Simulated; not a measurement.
# Run report: EuSb, single-point calculation (part 1 of 2)

EuSb (F-43m, 2 atoms in the cell), computed with DFT LDA+U, scalar-relativistic, plane waves, PAW, Ueff = 4 eV on Eu f, no spin polarisation.

The structure was built on a prototype by a generator; it need not be a known phase. It belongs to a series of runs on one base structure; here: no spin polarisation. Figures and captions count atoms from 1; the log counts them from 0 in places.

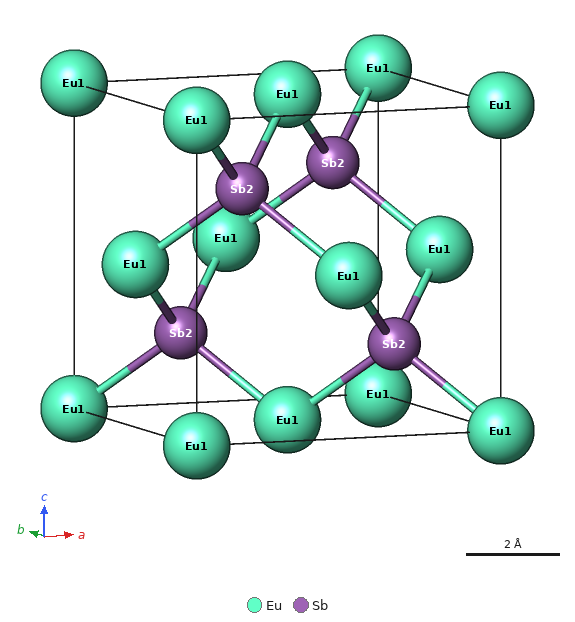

The structure as given in the input (ball-and-stick view of the cell 4 times as large as that of the calculation, set on its symmetry axes, seen slightly off an axis; atoms are numbered from 1 in the order of the input). An atom can appear more than once, as a periodic image. Near neighbours in the periodic cell (some may lie outside the picture): Eu has 4 Sb at 3.08 Å; Sb has 4 Eu at 3.08 Å.

## Input
```yaml
crystal:
  lattice:
    - [0.0, 3.5609606588, 3.5609606588]
    - [3.5609606588, 0.0, 3.5609606588]
    - [3.5609606588, 3.5609606588, 0.0]
  atoms:
    - { symbol: Eu, position: [0.0, 0.0, 0.0] }
    - { symbol: Sb, position: [0.25, 0.25, 0.25] }
basis:
  ecutwfc: 420
  ecutrho_ratio: 4
kpoints:
  mp_grid: { grid: [8, 8, 8] }
hamiltonian:
  xc: lda
  hubbard: { sites: [{ species: Eu, l: f, u_eff: 4.0 }] }
scf:
  occupations: { method: gaussian, width: 0.05 }
output:
  forces: true
  stress: true
  eigenvalues: true
  populations: true
  hubbard: { sites: [{ species: Eu, l: f }] }
```

Run on 4 threads of Arm Neoverse V1, 24 GiB of memory available, shared host.

Run as:
```bash
dft run input.yaml --threads 4 --pin off --max-ram 9216MiB --backend cpu --events-out ev --progress --plain --runs-dir out
```

## The program's output
```
Eu: projections on atomic orbitals take those of the free atom [Kr 4d10] 4f7 5s2 5p6 5d0 6s2, of charge +0.00 (hamiltonian.pseudopotentials.projection_atoms); the dataset's partial waves leave at most 1.0e-3 of an orbital's norm unspanned inside its sphere
Sb: projections on atomic orbitals take those of the free atom [Kr] 4d10 5s2 5p3, of charge +0.00 (hamiltonian.pseudopotentials.projection_atoms); the dataset's partial waves leave at most 3.6e-6 of an orbital's norm unspanned inside its sphere
band count auto-derived: 23, from the close of a first SCF at 20 (N_el = 32.0; filled up to band 16; 20 by the electrons, moments and atoms)
Engine: dft, aarch64-unknown-linux-gnu
Pseudopotentials: kind: paw
Pseudopotential: Eu, paw, valence charge 17, recommended cutoff 420 eV (normal), Eu.paw
Pseudopotential: Sb, paw, valence charge 15, recommended cutoff 420 eV (normal), Sb.paw
Functional definition: SPW92
  exchange = slater_x
  correlation = pw_c
Crystal: 2 atoms, lattice volume = 90.309 Å³
Basis set: ecut = 420 eV, 1807 PW (Γ)
Bands: 20, of which v1, the nominal top of the filled ones, is band 16 counted from 1 (15 counted from 0)
Symmetry: 24 space group operations
Space group: F-43m (ITA 216), of the structure as read, at distance tolerance 4.5e-5 Å
k-points: 29 of 512 (time reversal used)
Non-local potential: Eu, projectors of the file, l = 0: 3, l = 1: 2, l = 2: 2, l = 3: 3
Non-local potential: Sb, projectors of the file, l = 0: 2, l = 1: 2, l = 2: 2, l = 3: 2
PAW form: soft (Blöchl's): semilocal exchange-correlation on the pseudo side does not see the compensation charge
PAW frozen core: Eu, regenerated for the run's functional, and the local potential with it (the file was generated under x = pbe(κ = 0.804, μ = 0.2195149727645171), c = pbe(β = 0.06672455060314922))
PAW frozen core: Sb, regenerated for the run's functional, and the local potential with it (the file was generated under x = pbe(κ = 0.804, μ = 0.2195149727645171), c = pbe(β = 0.06672455060314922))
PAW one-centre angular grid: Eu, 590 points (default); XC on 64 Gauss nodes
PAW one-centre angular grid: Sb, 590 points (default); XC on 64 Gauss nodes
Initial density: superposition of atomic densities (chi_scale 0.1, normalization cell)
Initial wavefunctions: pseudopotential atomic-orbital guess
Functional: x = slater, c = lda
SCF iter   1: F=—  HF=-14888.726019 eV  |F-HF|=—  |Δ(HF+E_count)|=         —  Δρ=3.70e-2  dr2=1.62e0  ethr=3.10e-3  ⟨swp⟩=6.0  Hψ=2406  notcnv=0
preconditioner: auto → LDOS  [metal: Δε(μ)=0.005 eV  Ē_g=1.484 eV  σ=0.050 eV  W_gap=0.06  n_scr=14 (ndim 8)  ℏωp=14.6 eV  f_vac=0.015  D(μ)=98.53/eV (n_scr^D=4278)  β→1.0]
SCF iter   2: F=—  HF=-14889.536258 eV  |F-HF|=—  |Δ(HF+E_count)|=   8.10e-1  Δρ=4.80e-2  dr2=1.88e0  ethr=3.10e-3  ⟨swp⟩=3.9  Hψ=1115  notcnv=0  defer=14  recentre
SCF iter   3: F=—  HF=-14890.122309 eV  |F-HF|=—  |Δ(HF+E_count)|=   5.86e-1  Δρ=4.00e-2  dr2=1.17e0  ethr=3.10e-3  ⟨swp⟩=3.0  Hψ=920  notcnv=0
SCF iter   4: F=—  HF=-14891.177369 eV  |F-HF|=—  |Δ(HF+E_count)|=    1.06e0  Δρ=4.81e-2  dr2=2.18e0  ethr=3.10e-3  ⟨swp⟩=2.0  Hψ=899  notcnv=0
SCF iter   5: F=—  HF=-14891.248720 eV  |F-HF|=—  |Δ(HF+E_count)|=   7.14e-2  Δρ=4.04e-2  dr2=1.33e0  ethr=3.10e-3  ⟨swp⟩=2.2  Hψ=851  notcnv=0
SCF iter   6: F=—  HF=-14891.106842 eV  |F-HF|=—  |Δ(HF+E_count)|=   1.42e-1  Δρ=3.94e-2  dr2=9.01e-1  ethr=3.10e-3  ⟨swp⟩=2.0  Hψ=928  notcnv=0
SCF iter   7: F=—  HF=-14891.751444 eV  |F-HF|=—  |Δ(HF+E_count)|=   6.45e-1  Δρ=2.84e-1  dr2=7.44e1  ethr=2.82e-3  ⟨swp⟩=2.2  Hψ=847  notcnv=0  recentre
SCF iter   8: F=—  HF=-14890.136988 eV  |F-HF|=—  |Δ(HF+E_count)|=    1.61e0  Δρ=3.44e-2  dr2=5.62e-1  ethr=2.82e-3  ⟨swp⟩=3.0  Hψ=1127  notcnv=0
SCF iter   9: F=—  HF=-14889.608588 eV  |F-HF|=—  |Δ(HF+E_count)|=   5.28e-1  Δρ=3.36e-2  dr2=4.51e-1  ethr=1.76e-3  ⟨swp⟩=2.1  Hψ=901  notcnv=0
SCF iter  10: F=—  HF=-14889.053042 eV  |F-HF|=—  |Δ(HF+E_count)|=   5.56e-1  Δρ=2.74e-2  dr2=1.39e-1  ethr=1.41e-3  ⟨swp⟩=2.7  Hψ=834  notcnv=0
SCF iter  11: F=—  HF=-14889.072722 eV  |F-HF|=—  |Δ(HF+E_count)|=   1.97e-2  Δρ=1.61e-2  dr2=1.85e-1  ethr=4.34e-4  ⟨swp⟩=2.6  Hψ=741  notcnv=0
SCF iter  12: F=—  HF=-14889.032196 eV  |F-HF|=—  |Δ(HF+E_count)|=   4.05e-2  Δρ=1.11e-2  dr2=1.01e-1  ethr=4.34e-4  ⟨swp⟩=1.9  Hψ=695  notcnv=0
SCF iter  13: F=—  HF=-14889.043686 eV  |F-HF|=—  |Δ(HF+E_count)|=   1.15e-2  Δρ=1.58e-2  dr2=7.91e-2  ethr=3.15e-4  ⟨swp⟩=1.4  Hψ=664  notcnv=0
SCF iter  14: F=—  HF=-14889.057966 eV  |F-HF|=—  |Δ(HF+E_count)|=   1.43e-2  Δρ=1.74e-2  dr2=4.89e-2  ethr=2.47e-4  ⟨swp⟩=2.3  Hψ=649  notcnv=0
SCF iter  15: F=—  HF=-14889.057109 eV  |F-HF|=—  |Δ(HF+E_count)|=   8.58e-4  Δρ=1.71e-2  dr2=4.92e-2  ethr=1.53e-4  ⟨swp⟩=2.2  Hψ=645  notcnv=0
SCF iter  16: F=—  HF=-14889.072495 eV  |F-HF|=—  |Δ(HF+E_count)|=   1.54e-2  Δρ=2.08e-2  dr2=1.09e-1  ethr=1.53e-4  ⟨swp⟩=2.2  Hψ=628  notcnv=0
SCF iter  17: F=—  HF=-14889.036420 eV  |F-HF|=—  |Δ(HF+E_count)|=   3.61e-2  Δρ=1.19e-2  dr2=3.71e-2  ethr=1.53e-4  ⟨swp⟩=1.0  Hψ=596  notcnv=0
SCF iter  18: F=—  HF=-14889.028024 eV  |F-HF|=—  |Δ(HF+E_count)|=   8.40e-3  Δρ=6.60e-3  dr2=1.69e-2  ethr=1.16e-4  ⟨swp⟩=1.4  Hψ=618  notcnv=0
SCF iter  19: F=—  HF=-14889.027516 eV  |F-HF|=—  |Δ(HF+E_count)|=   5.08e-4  Δρ=4.49e-3  dr2=7.07e-3  ethr=5.28e-5  ⟨swp⟩=1.5  Hψ=594  notcnv=0
SCF iter  20: F=—  HF=-14889.028724 eV  |F-HF|=—  |Δ(HF+E_count)|=   1.21e-3  Δρ=3.16e-3  dr2=5.41e-3  ethr=2.21e-5  ⟨swp⟩=1.0  Hψ=580  notcnv=0  recentre
SCF iter  21: F=—  HF=-14889.027770 eV  |F-HF|=—  |Δ(HF+E_count)|=   9.54e-4  Δρ=3.60e-3  dr2=4.84e-3  ethr=1.69e-5  ⟨swp⟩=1.7  Hψ=609  notcnv=0
SCF iter  22: F=—  HF=-14889.027485 eV  |F-HF|=—  |Δ(HF+E_count)|=   2.85e-4  Δρ=3.29e-3  dr2=3.98e-3  ethr=1.51e-5  ⟨swp⟩=2.1  Hψ=625  notcnv=0
SCF iter  23: F=—  HF=-14889.027492 eV  |F-HF|=—  |Δ(HF+E_count)|=   7.03e-6  Δρ=2.92e-3  dr2=3.82e-3  ethr=1.24e-5  ⟨swp⟩=2.2  Hψ=627  notcnv=0
SCF iter  24: F=—  HF=-14889.031583 eV  |F-HF|=—  |Δ(HF+E_count)|=   4.09e-3  Δρ=4.60e-3  dr2=6.34e-3  ethr=1.19e-5  ⟨swp⟩=1.2  Hψ=586  notcnv=0  recentre
SCF iter  25: F=—  HF=-14889.027789 eV  |F-HF|=—  |Δ(HF+E_count)|=   3.79e-3  Δρ=2.75e-3  dr2=2.75e-3  ethr=1.19e-5  ⟨swp⟩=2.1  Hψ=630  notcnv=0
SCF iter  26: F=—  HF=-14889.026899 eV  |F-HF|=—  |Δ(HF+E_count)|=   8.90e-4  Δρ=3.14e-3  dr2=3.12e-3  ethr=8.61e-6  ⟨swp⟩=1.6  Hψ=618  notcnv=0
SCF iter  27: F=—  HF=-14889.026784 eV  |F-HF|=—  |Δ(HF+E_count)|=   1.15e-4  Δρ=2.86e-3  dr2=2.73e-3  ethr=8.61e-6  ⟨swp⟩=1.0  Hψ=588  notcnv=0
SCF iter  28: F=—  HF=-14889.026350 eV  |F-HF|=—  |Δ(HF+E_count)|=   4.34e-4  Δρ=2.56e-3  dr2=2.10e-3  ethr=8.53e-6  ⟨swp⟩=1.0  Hψ=580  notcnv=0
SCF iter  29: F=—  HF=-14889.025920 eV  |F-HF|=—  |Δ(HF+E_count)|=   4.30e-4  Δρ=2.42e-3  dr2=3.37e-3  ethr=6.56e-6  ⟨swp⟩=1.2  Hψ=585  notcnv=0
SCF iter  30: F=—  HF=-14889.025982 eV  |F-HF|=—  |Δ(HF+E_count)|=   6.18e-5  Δρ=1.93e-3  dr2=8.84e-4  ethr=6.56e-6  ⟨swp⟩=1.8  Hψ=643  notcnv=0
SCF iter  31: F=—  HF=-14889.026702 eV  |F-HF|=—  |Δ(HF+E_count)|=   7.20e-4  Δρ=2.32e-3  dr2=1.20e-3  ethr=2.76e-6  ⟨swp⟩=1.0  Hψ=636  notcnv=0  recentre
SCF iter  32: F=—  HF=-14889.026533 eV  |F-HF|=—  |Δ(HF+E_count)|=   1.69e-4  Δρ=2.25e-3  dr2=8.25e-4  ethr=2.76e-6  ⟨swp⟩=1.0  Hψ=580  notcnv=0
SCF iter  33: F=—  HF=-14889.026422 eV  |F-HF|=—  |Δ(HF+E_count)|=   1.11e-4  Δρ=1.57e-3  dr2=4.95e-4  ethr=2.58e-6  ⟨swp⟩=1.0  Hψ=588  notcnv=0
SCF iter  34: F=—  HF=-14889.026507 eV  |F-HF|=—  |Δ(HF+E_count)|=   8.45e-5  Δρ=1.45e-3  dr2=4.46e-4  ethr=1.55e-6  ⟨swp⟩=1.0  Hψ=580  notcnv=0
SCF iter  35: F=—  HF=-14889.026769 eV  |F-HF|=—  |Δ(HF+E_count)|=   2.62e-4  Δρ=1.59e-3  dr2=1.00e-3  ethr=1.39e-6  ⟨swp⟩=1.0  Hψ=580  notcnv=0  recentre
SCF iter  36: F=—  HF=-14889.026702 eV  |F-HF|=—  |Δ(HF+E_count)|=   6.72e-5  Δρ=1.31e-3  dr2=3.45e-4  ethr=1.39e-6  ⟨swp⟩=1.0  Hψ=588  notcnv=0
SCF iter  37: F=—  HF=-14889.026893 eV  |F-HF|=—  |Δ(HF+E_count)|=   1.91e-4  Δρ=1.12e-3  dr2=2.32e-4  ethr=1.08e-6  ⟨swp⟩=1.5  Hψ=686  notcnv=0
SCF iter  38: F=—  HF=-14889.026862 eV  |F-HF|=—  |Δ(HF+E_count)|=   3.07e-5  Δρ=9.17e-4  dr2=1.93e-4  ethr=7.24e-7  ⟨swp⟩=1.0  Hψ=580  notcnv=0
SCF iter  39: F=—  HF=-14889.026897 eV  |F-HF|=—  |Δ(HF+E_count)|=   3.47e-5  Δρ=9.17e-4  dr2=2.78e-4  ethr=6.05e-7  ⟨swp⟩=1.0  Hψ=580  notcnv=0
SCF iter  40: F=—  HF=-14889.026974 eV  |F-HF|=—  |Δ(HF+E_count)|=   7.72e-5  Δρ=1.21e-3  dr2=3.44e-4  ethr=6.05e-7  ⟨swp⟩=1.0  Hψ=588  notcnv=0  recentre
SCF iter  41: F=—  HF=-14889.026908 eV  |F-HF|=—  |Δ(HF+E_count)|=   6.62e-5  Δρ=8.24e-4  dr2=1.84e-4  ethr=6.05e-7  ⟨swp⟩=1.0  Hψ=580  notcnv=0
SCF iter  42: F=—  HF=-14889.026941 eV  |F-HF|=—  |Δ(HF+E_count)|=   3.32e-5  Δρ=8.52e-4  dr2=2.45e-4  ethr=5.75e-7  ⟨swp⟩=1.0  Hψ=580  notcnv=0
SCF iter  43: F=—  HF=-14889.026941 eV  |F-HF|=—  |Δ(HF+E_count)|=   8.96e-7  Δρ=6.25e-4  dr2=1.37e-4  ethr=5.75e-7  ⟨swp⟩=1.0  Hψ=588  notcnv=0
SCF iter  44: F=—  HF=-14889.026947 eV  |F-HF|=—  |Δ(HF+E_count)|=   6.17e-6  Δρ=4.67e-4  dr2=1.02e-4  ethr=4.29e-7  ⟨swp⟩=1.0  Hψ=588  notcnv=0
SCF iter  45: F=—  HF=-14889.026948 eV  |F-HF|=—  |Δ(HF+E_count)|=   1.00e-6  Δρ=5.22e-4  dr2=2.09e-4  ethr=3.20e-7  ⟨swp⟩=1.0  Hψ=580  notcnv=0
SCF iter  46: F=—  HF=-14889.026942 eV  |F-HF|=—  |Δ(HF+E_count)|=   5.85e-6  Δρ=3.58e-4  dr2=7.01e-5  ethr=3.20e-7  ⟨swp⟩=1.0  Hψ=580  notcnv=0
SCF iter  47: F=—  HF=-14889.026939 eV  |F-HF|=—  |Δ(HF+E_count)|=   2.46e-6  Δρ=3.18e-4  dr2=4.83e-5  ethr=2.19e-7  ⟨swp⟩=1.0  Hψ=580  notcnv=0
SCF iter  48: F=—  HF=-14889.026948 eV  |F-HF|=—  |Δ(HF+E_count)|=   8.14e-6  Δρ=4.25e-4  dr2=8.02e-5  ethr=1.51e-7  ⟨swp⟩=1.0  Hψ=580  notcnv=0  recentre
SCF iter  49: F=—  HF=-14889.026944 eV  |F-HF|=—  |Δ(HF+E_count)|=   3.62e-6  Δρ=2.68e-4  dr2=6.94e-5  ethr=1.51e-7  ⟨swp⟩=1.0  Hψ=580  notcnv=0
SCF iter  50: F=—  HF=-14889.026932 eV  |F-HF|=—  |Δ(HF+E_count)|=   1.21e-5  Δρ=1.97e-4  dr2=9.71e-6  ethr=1.51e-7  ⟨swp⟩=1.0  Hψ=580  notcnv=0
SCF iter  51: F=—  HF=-14889.026928 eV  |F-HF|=—  |Δ(HF+E_count)|=   3.37e-6  Δρ=1.94e-4  dr2=7.58e-6  ethr=3.04e-8  ⟨swp⟩=1.0  Hψ=580  notcnv=0
SCF iter  52: F=—  HF=-14889.026938 eV  |F-HF|=—  |Δ(HF+E_count)|=   9.63e-6  Δρ=2.97e-4  dr2=5.91e-5  ethr=2.37e-8  ⟨swp⟩=1.4  Hψ=650  notcnv=0  recentre
SCF iter  53: F=—  HF=-14889.026939 eV  |F-HF|=—  |Δ(HF+E_count)|=   5.15e-7  Δρ=1.43e-4  dr2=1.25e-5  ethr=2.37e-8  ⟨swp⟩=2.0  Hψ=717  notcnv=0
SCF iter  54: F=—  HF=-14889.026977 eV  |F-HF|=—  |Δ(HF+E_count)|=   3.85e-5  Δρ=4.73e-4  dr2=3.76e-5  ethr=2.37e-8  ⟨swp⟩=1.0  Hψ=588  notcnv=0  recentre
SCF iter  55: F=—  HF=-14889.026941 eV  |F-HF|=—  |Δ(HF+E_count)|=   3.61e-5  Δρ=1.62e-4  dr2=5.95e-6  ethr=2.37e-8  ⟨swp⟩=1.0  Hψ=580  notcnv=0
SCF iter  56: F=—  HF=-14889.026937 eV  |F-HF|=—  |Δ(HF+E_count)|=   3.60e-6  Δρ=8.62e-5  dr2=2.35e-6  ethr=1.86e-8  ⟨swp⟩=1.0  Hψ=580  notcnv=0
SCF iter  57: F=—  HF=-14889.026938 eV  |F-HF|=—  |Δ(HF+E_count)|=   6.89e-7  Δρ=1.13e-4  dr2=8.87e-6  ethr=7.34e-9  ⟨swp⟩=1.0  Hψ=580  notcnv=0  recentre
SCF iter  58: F=—  HF=-14889.026938 eV  |F-HF|=—  |Δ(HF+E_count)|=   1.69e-8  Δρ=6.32e-5  dr2=1.18e-6  ethr=7.34e-9  ⟨swp⟩=1.9  Hψ=640  notcnv=0
SCF iter  59: F=—  HF=-14889.026942 eV  |F-HF|=—  |Δ(HF+E_count)|=   4.03e-6  Δρ=1.72e-4  dr2=6.30e-6  ethr=3.68e-9  ⟨swp⟩=1.0  Hψ=580  notcnv=0  recentre
SCF iter  60: F=—  HF=-14889.026939 eV  |F-HF|=—  |Δ(HF+E_count)|=   3.32e-6  Δρ=9.13e-5  dr2=2.15e-6  ethr=3.68e-9  ⟨swp⟩=1.0  Hψ=580  notcnv=0
SCF iter  61: F=—  HF=-14889.026941 eV  |F-HF|=—  |Δ(HF+E_count)|=   2.58e-6  Δρ=1.48e-4  dr2=3.84e-6  ethr=3.68e-9  ⟨swp⟩=1.0  Hψ=580  notcnv=0  recentre
SCF iter  62: F=—  HF=-14889.026938 eV  |F-HF|=—  |Δ(HF+E_count)|=   3.01e-6  Δρ=6.22e-5  dr2=9.62e-7  ethr=3.68e-9  ⟨swp⟩=1.0  Hψ=580  notcnv=0
SCF iter  63: F=—  HF=-14889.026938 eV  |F-HF|=—  |Δ(HF+E_count)|=   9.12e-8  Δρ=5.16e-5  dr2=7.05e-7  ethr=3.01e-9  ⟨swp⟩=1.0  Hψ=580  notcnv=0
SCF iter  64: F=—  HF=-14889.026938 eV  |F-HF|=—  |Δ(HF+E_count)|=   1.63e-7  Δρ=4.13e-5  dr2=3.80e-7  ethr=2.20e-9  ⟨swp⟩=2.0  Hψ=848  notcnv=0
SCF iter  65: F=—  HF=-14889.026938 eV  |F-HF|=—  |Δ(HF+E_count)|=   1.65e-8  Δρ=3.91e-5  dr2=3.88e-7  ethr=1.19e-9  ⟨swp⟩=1.0  Hψ=580  notcnv=0
SCF iter  66: F=—  HF=-14889.026938 eV  |F-HF|=—  |Δ(HF+E_count)|=   1.21e-7  Δρ=4.51e-5  dr2=6.24e-7  ethr=1.19e-9  ⟨swp⟩=1.0  Hψ=580  notcnv=0  recentre
SCF iter  67: F=—  HF=-14889.026939 eV  |F-HF|=—  |Δ(HF+E_count)|=   1.05e-7  Δρ=3.18e-5  dr2=2.38e-7  ethr=1.19e-9  ⟨swp⟩=1.0  Hψ=580  notcnv=0
SCF iter  68: F=—  HF=-14889.026940 eV  |F-HF|=—  |Δ(HF+E_count)|=   1.02e-6  Δρ=7.99e-5  dr2=8.75e-7  ethr=7.43e-10  ⟨swp⟩=1.0  Hψ=580  notcnv=0  recentre
SCF iter  69: F=—  HF=-14889.026939 eV  |F-HF|=—  |Δ(HF+E_count)|=   9.29e-7  Δρ=3.38e-5  dr2=2.65e-7  ethr=7.43e-10  ⟨swp⟩=1.0  Hψ=580  notcnv=0
SCF iter  70: F=—  HF=-14889.026939 eV  |F-HF|=—  |Δ(HF+E_count)|=   1.28e-7  Δρ=2.58e-5  dr2=2.30e-7  ethr=7.43e-10  ⟨swp⟩=1.0  Hψ=580  notcnv=0
SCF iter  71: F=—  HF=-14889.026939 eV  |F-HF|=—  |Δ(HF+E_count)|=   2.11e-9  Δρ=2.28e-5  dr2=2.54e-7  ethr=7.20e-10  ⟨swp⟩=1.0  Hψ=580  notcnv=0
SCF iter  72: F=—  HF=-14889.026939 eV  |F-HF|=—  |Δ(HF+E_count)|=   2.55e-8  Δρ=2.27e-5  dr2=2.43e-7  ethr=7.20e-10  ⟨swp⟩=1.0  Hψ=580  notcnv=0
SCF iter  73: F=—  HF=-14889.026938 eV  |F-HF|=—  |Δ(HF+E_count)|=   2.42e-8  Δρ=1.98e-5  dr2=1.02e-7  ethr=7.20e-10  ⟨swp⟩=1.0  Hψ=580  notcnv=0
SCF iter  74: F=—  HF=-14889.026938 eV  |F-HF|=—  |Δ(HF+E_count)|=   1.61e-8  Δρ=2.07e-5  dr2=1.16e-7  ethr=3.13e-10  ⟨swp⟩=3.7  Hψ=1675  notcnv=0
SCF iter  75: F=—  HF=-14889.026938 eV  |F-HF|=—  |Δ(HF+E_count)|=   1.44e-8  Δρ=2.18e-5  dr2=1.30e-7  ethr=3.18e-10  ⟨swp⟩=2.0  Hψ=1076  notcnv=0
SCF iter  76: F=—  HF=-14889.026939 eV  |F-HF|=—  |Δ(HF+E_count)|=   3.61e-8  Δρ=1.90e-5  dr2=1.01e-7  ethr=3.18e-10  ⟨swp⟩=1.0  Hψ=580  notcnv=0
```
